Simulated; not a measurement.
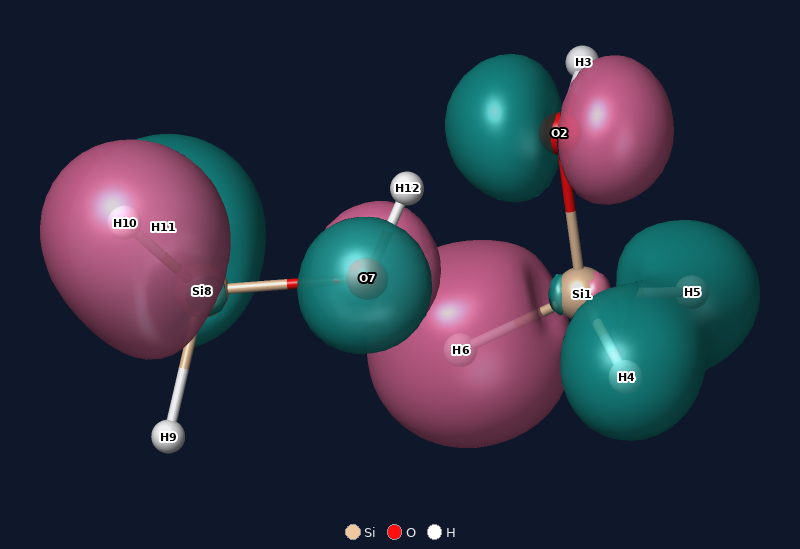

Figure 1: H4OSi···H4OSi. The HOMO−1 at ±0.1 Å⁻³ᐟ² (teal and pink are the two phases), seen at a tilt.

Not at a stationary point (largest force 1.2 eV/Å).

Method: RHF/def2-SVP.

Input file:

```
crystal:
  periodic: [false, false, false]
  atoms:
    - { symbol: Si, position_ang: [0.0, 0.0, 0.0] }
    - { symbol: O, position_ang: [0.0, 0.0, 2.03] }
    - { symbol: H, position_ang: [-0.9095, -0.2814, 2.3671] }
    - { symbol: H, position_ang: [1.3768, 0.0, -0.4862] }
    - { symbol: H, position_ang: [-0.6877, 1.1914, -0.4862] }
    - { symbol: H, position_ang: [-0.6877, -1.1914, -0.4862] }
    - { symbol: O, position_ang: [1.0334, -1.5693, 0.6243] }
    - { symbol: Si, position_ang: [0.4633, -3.1494, 0.6523] }
    - { symbol: H, position_ang: [1.1755, -3.9422, -0.3456] }
    - { symbol: H, position_ang: [0.6835, -3.7235, 1.9765] }
    - { symbol: H, position_ang: [-0.9651, -3.1575, 0.3504] }
    - { symbol: H, position_ang: [0.6597, -1.0018, 1.6945] }
basis:
  gaussian: { orbitals: def2-SVP }
hamiltonian:
  xc: hf
relax:
  f_tol: 0.15
  max_steps: 25
  restrain:
    - { distance: [0, 6], at: 2.88, k: 30.0 }
    - { distance: [11, 1], at: 2.21, k: 30.0 }
    - { distance: [0, 1], at: 1.68, k: 30.0 }
    - { distance: [11, 6], at: 1.01, k: 30.0 }
output:
  orbitals: {}
```

Run with:

```sh
dft run input.yaml --threads 2 --pin off --max-ram 3072MiB --backend cpu --events-out ev --progress --plain --runs-dir out
```

The fields are those of the run's last geometry, not of the input's.

Q: Where does this orbital lie, and at what energy?

A: Its weight (Hirshfeld) is mainly on Si1 (about 15 %), Si8 (about 15 %), O2 (about 15 %), H6 (about 15 %), H11 (about 10 %) and O7 (about 10 %). Its energy is −12.38 eV.

Time and hardware: the run behind this (12 atoms in its input) took 16 s (wall time) on 2 threads of Arm Neoverse V1, with a peak memory of 0.2 GiB. The host was shared, so the time is rough. The program was a development build.
